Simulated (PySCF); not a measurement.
Frequency calculation, with input and output: CH4FNOS

- system: CH4FNOS
- method: RKS PBE0-D4/def2-TZVP, density fitting (PySCF 2.14.0)

The geometry is a transition state. The reaction was set up to form S5–H6 and H1–F7 and to break H1–O2 and H6–F7 (atoms counted from 1 in the order of the input); sticks are drawn by distance alone. The geometry comes from this level: PBE0-D4/def2-TZVP.

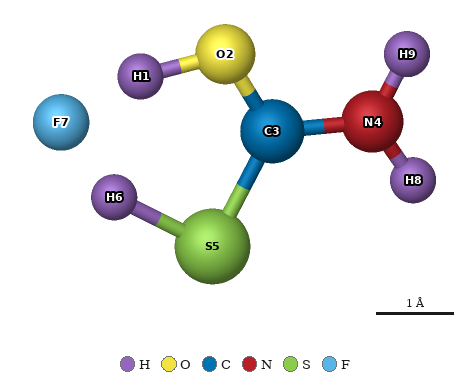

*The structure as given in the input (ball-and-stick view, seen at a tilt; atoms are numbered from 1 in the order of the input).*

Bond lengths as drawn: C–N 1.33 Å, C–O 1.27 Å, C–S 1.72 Å, H–N 1.00 to 1.01 Å, H–O 1.15 Å and H–S 1.51 Å.

Input
```python
import json, numpy as np
from pyscf import gto, scf, dft, mp, cc
EV, BOHR = 27.211386245988, 0.529177210903
mol = gto.M(atom="""
H -0.876928 0.829955 -1.121323
O -0.773147 -0.258198 -0.765741
C 0.090279 -0.290067 0.161541
N 0.360744 -1.469557 0.715621
S 0.914081 1.114639 0.722805
H 0.118450 1.897424 -0.301263
F -0.747413 2.010629 -1.249097
H 1.036323 -1.547845 1.452983
H -0.122588 -2.287080 0.384475
""", basis="def2-tzvp", charge=0, spin=0, max_memory=8670, verbose=0)
def mean_field(mol, dm=None):
    mf = dft.RKS(mol, xc="pbe0").density_fit()
    mf.conv_tol = 1e-9; mf.grids.level = 4
    mf.kernel(dm0=dm)
    if not mf.converged: mf = mf.newton().run(mf.mo_coeff, mf.mo_occ)
    assert mf.converged
    return mf
def d4(mol):
    from pyscf.dispersion.dftd4 import DFTD4Dispersion
    real = gto.M(atom=[(mol.atom_pure_symbol(i), mol.atom_coord(i)) for i in range(9)], unit='B', charge=mol.charge, spin=None, basis='def2-svp', verbose=0)
    r = DFTD4Dispersion(real, xc="pbe0", atm=True).get_dispersion(grad=True); return r["energy"], r["gradient"]
def energy_and_gradient(mol, dm=None):
    mf = mean_field(mol, dm); e, g = d4(mol)
    return mf, (mf.e_tot + e) * EV, (mf.nuc_grad_method().kernel()[:9] + g) * EV / BOHR
out = {}
from pyscf.hessian import thermo
mf = mean_field(mol); n = mol.natm; h = mf.Hessian().kernel(); x0 = mol.atom_coords()
for i in range(n):
    for a in range(3):
        g = []
        for s in (1, -1):
            x = x0.copy(); x[i, a] += s * 0.005; g.append(d4(mol.set_geom_(x, unit='B', inplace=False))[1])
        h[i, :, a, :] += (g[0] - g[1]) / 0.01
for i in range(n): h[i, i] -= h[i].sum(0)  # translational sum rule: the analytic Hessian lacks the grid's response
w = thermo.harmonic_analysis(mol, h, imaginary_freq=False)['freq_wavenumber']; r = w[w > 0] * 1.239842e-4; T = [298.15, 498.15, 698.15, 898.15]
print("Vibrations: " + " ".join(f"{a:.2f}" for a in w) + f" cm⁻¹, zero-point energy {r.sum() / 2:.6f} eV")
A = [r.sum() / 2 + 8.617333e-5 * t * np.log(1 - np.exp(-r / 8.617333e-5 / t)).sum() for t in T]
out.update(energy=(mf.e_tot + d4(mol)[0]) * EV, converged=True, hessian=(h.transpose(0, 2, 1, 3).reshape(3 * n, -1) * EV / BOHR**2).round(5).tolist(), temperatures=T, free_energy=A)
out['s2'] = mf.spin_square()[0]; out['nelec'] = mol.nelec
print(f"Total energy {out['energy']:.6f} eV, <S^2> {out['s2']:.4f}")
json.dump(out, open("out.json", "w"), default=float)
```

Launched with:
```bash
OMP_NUM_THREADS=4 python run.py
```

What the program printed
```
Vibrations: -1109.96 127.30 340.54 374.25 427.05 509.39 547.35 673.82 691.55 803.88 838.77 1105.02 1215.72 1397.32 1410.32 1582.18 1637.38 1745.14 1801.58 3619.90 3757.15 cm⁻¹, zero-point energy 1.525354 eV
Total energy -18184.332043 eV, <S^2> 0.0000
```

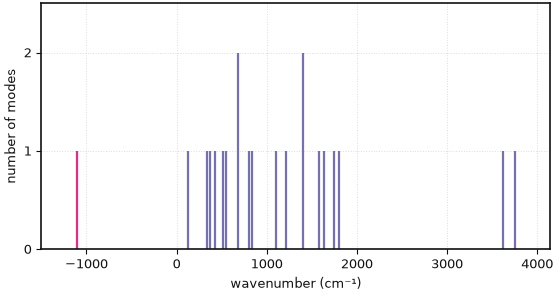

*Harmonic vibrational wavenumbers from the force constants; neighbouring modes closer than 22 cm⁻¹ are counted in one stick, and imaginary ones are drawn at negative wavenumbers.*

21 modes from 1110i to 3757 cm⁻¹, 1 imaginary beyond 8i (1110i cm⁻¹): a first-order saddle point, if the geometry is stationary.

Key numbers

```json
{"quantity": "outcome", "value": "converged"}
{"quantity": "total energy", "value": "−18184.3320 eV"}
{"quantity": "hardware", "value": "4 threads of Arm Neoverse V1, 23 GiB of memory available, shared host"}
{"quantity": "wall time", "value": "6.1 min (CPU time 23 min)"}
{"quantity": "peak memory", "value": "2.7 GiB"}
```
